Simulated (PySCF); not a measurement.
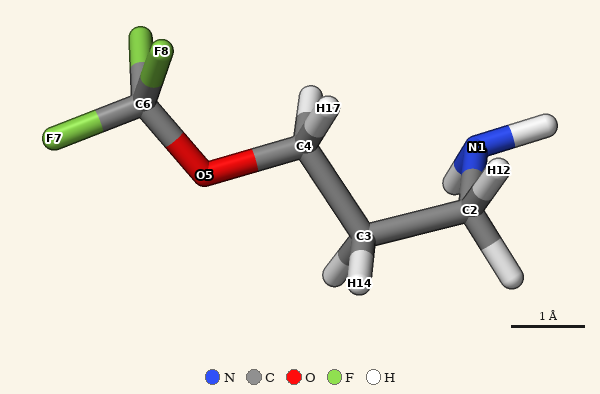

Figure 1. The structure as given in the input (stick view, seen at a tilt; atoms are numbered from 1 in the order of the input).

**NMR shielding calculation, with input and output: C$_{4}$H$_{8}$F$_{3}$NO**

The run: NMR shielding calculation of C$_{4}$H$_{8}$F$_{3}$NO, SMILES NCCCOC(F)(F)F. Method and program: GIAO BP86/pcSseg-1 NMR shielding, non-relativistic, gas phase (PySCF 2.14.0).

The geometry comes from this level: GFN2-xTB. Figures and captions count atoms from 1; the log counts them from 0 in places.

The input:
```
{"job": {"kind": "nmr", "xc": "BP86", "basis": "pcSseg-1", "pop": false}, "charge": 0, "multiplicity": 1}
N     -2.163930     0.421472     0.950391
C     -1.908379     0.399814    -0.480504
C     -0.663157    -0.435705    -0.777512
C      0.543807     0.135153    -0.051003
O      1.667031    -0.740041    -0.300493
C      2.790675    -0.380879     0.272790
F      3.748973    -1.252748    -0.019464
F      3.240341     0.832924    -0.110693
F      2.724376    -0.311497     1.618310
H     -2.386716    -0.511323     1.281981
H     -2.951723     1.022344     1.162365
H     -1.738785     1.431835    -0.799700
H     -2.748333    -0.004269    -1.069390
H     -0.472436    -0.451272    -1.850092
H     -0.815566    -1.462342    -0.442541
H      0.344042     0.180155     1.023396
H      0.782783     1.138412    -0.417751
```

The first line tells a small driver script what to run in PySCF; the rest is the geometry in Å.

Launch command:
```bash
OMP_NUM_THREADS=1 python <driver script> task.json out
```

Output:
```
coarse grid: 14712 points
cycle   1  E = -586.3735003046  dE =  1.232e+00  |g| = 1.147e+00  |ddm| = 3.540e+00
cycle   2  E = -585.8784661308  dE =  4.950e-01  |g| = 2.098e+00  |ddm| = 1.763e+00
cycle   3  E = -586.5975279350  dE = -7.191e-01  |g| = 9.582e-02  |ddm| = 1.162e+00
cycle   4  E = -586.5987702759  dE = -1.242e-03  |g| = 5.932e-02  |ddm| = 1.054e-01
cycle   5  E = -586.5993924172  dE = -6.221e-04  |g| = 2.068e-02  |ddm| = 4.792e-02
cycle   6  E = -586.5994647502  dE = -7.233e-05  |g| = 6.126e-03  |ddm| = 1.643e-02
cycle   7  E = -586.5994711782  dE = -6.428e-06  |g| = 1.633e-03  |ddm| = 4.540e-03
final grid: 144824 points
cycle   8  E = -586.7070746316  dE = -7.881e-05  |g| = 9.725e-03  |ddm| = 2.973e-02
cycle   9  E = -586.7070324544  dE =  4.218e-05  |g| = 1.751e-02  |ddm| = 1.805e-02
cycle  10  E = -586.7070932659  dE = -6.081e-05  |g| = 1.642e-03  |ddm| = 1.199e-02
cycle  11  E = -586.7070938190  dE = -5.532e-07  |g| = 4.267e-04  |ddm| = 1.444e-03
cycle  12  E = -586.7070938515  dE = -3.245e-08  |g| = 9.759e-05  |ddm| = 3.528e-04
cycle  13  E = -586.7070938528  dE = -1.341e-09  |g| = 3.891e-05  |ddm| = 8.188e-05
cycle  14  E = -586.7070938531  dE = -2.599e-10  |g| = 7.063e-06  |ddm| = 2.769e-05
```

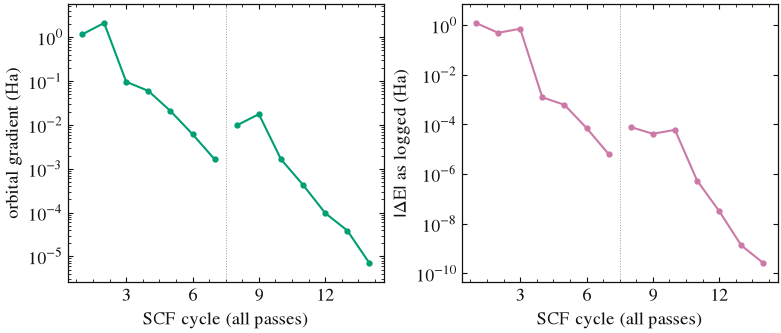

Figure 2. Convergence of the self-consistent field: orbital gradient and size of the energy change against the SCF cycle. The dotted line marks the change from a coarse to the final integration grid. The first 7 cycles use a coarse grid, the final grid takes over at cycle 8, and the field converges after 14 cycles in all.

```
converged SCF energy = -586.7070938531

GIAO shielding tensors (ppm)
atom      isotropic    diamagn.    paramagn.     s11        s22        s33       span
  0 N      224.026     313.859     -89.832    181.459    238.921    251.699     70.240
  1 C      136.472     245.421    -108.949    117.374    133.636    158.405     41.031
  2 C      146.316     247.740    -101.425    131.283    145.236    162.427     31.144
  3 C      107.914     250.157    -142.243     72.512     90.079    161.152     88.640
  4 O      213.094     399.875    -186.781    172.999    189.088    277.195    104.196
  5 C       46.085     238.139    -192.054     36.492     40.324     61.438     24.946
  6 F      233.924     466.172    -232.248    160.552    197.459    343.760    183.208
  7 F      236.014     472.646    -236.632    140.661    214.154    353.228    212.567
  8 F      235.545     473.842    -238.296    140.941    213.241    352.453    211.513
  9 H       31.712      31.172       0.539     25.356     30.257     39.522     14.166
 10 H       30.889      29.110       1.779     23.621     28.050     40.997     17.376
 11 H       28.875      30.329      -1.454     25.130     28.132     33.363      8.233
 12 H       27.955      28.333      -0.378     21.981     27.410     34.475     12.493
 13 H       29.728      30.952      -1.224     25.596     29.009     34.579      8.983
 14 H       29.824      31.903      -2.078     26.293     29.576     33.605      7.312
 15 H       26.347      32.484      -6.136     19.897     26.524     32.621     12.723
 16 H       27.540      32.698      -5.158     22.503     28.752     31.367      8.864
```

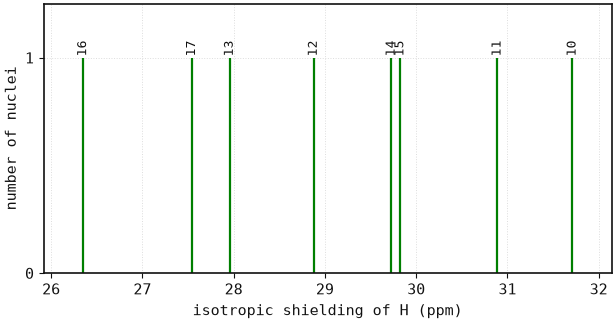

Figure 3. Isotropic shieldings of the hydrogen nuclei in this fixed geometry, labelled by atom number; shielding grows to the right, so chemical shift grows to the left. The least shielded is H16 (26.3 ppm), the most shielded H10 (31.7 ppm).

Summary:

- outcome: converged
- total energy: −586.707094 hartree
- HOMO: −5.77 eV
- LUMO: 0.28 eV
- dipole moment: 4.33 D
- isotropic shielding, N: 224.0 ppm
- isotropic shielding, C: 46.1 to 146.3 ppm
- isotropic shielding, O: 213.1 ppm
- isotropic shielding, F: 233.9 to 236.0 ppm
- isotropic shielding, H: 26.3 to 31.7 ppm
- hardware: 1 CPU thread, shared host
- wall time: 30 s
- peak memory: 0.72 GiB

Notes:

Settings chosen away from the usual ones: BP86/pcSseg-1.

Hardware: one thread of Arm Neoverse V2. The machine was shared with other jobs.
